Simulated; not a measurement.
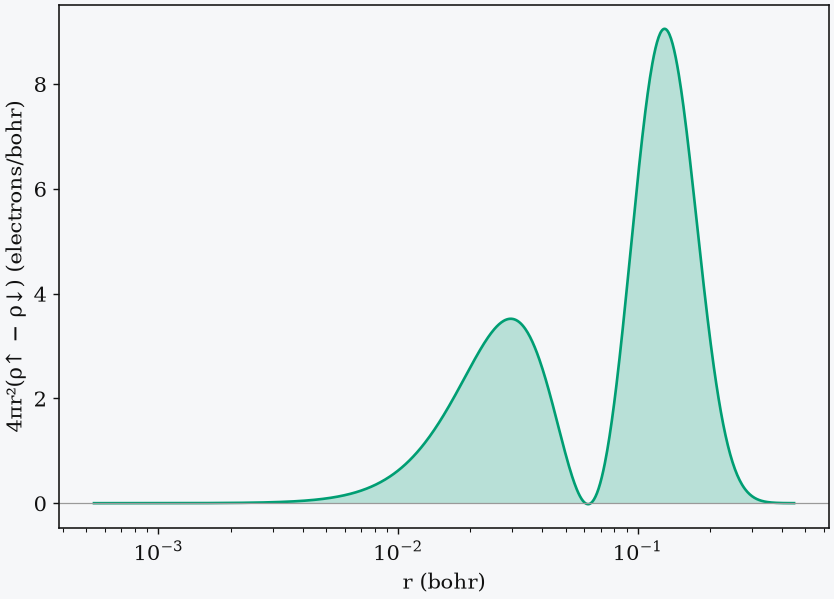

System: the neptunium ion Np⁸⁰⁺, configuration [Ne] 3s2 3p1 (high spin). Computed with the in-house radial solver: scalar-relativistic Kohn-Sham, r2SCAN, spin-polarised, spherical densities, finite nucleus.

The plot shows the radial spin density.

Q: Describe it and give its main numbers.

Answer: The curve integrates to 1 unpaired electron, held by 3p (+1). Its largest value, 9.05 electrons/bohr, lies near r = 0.13 bohr. Regions of the opposite sign are negligible.

Run time: the run behind this took 0.28 s (wall time) on one thread (processor not recorded).
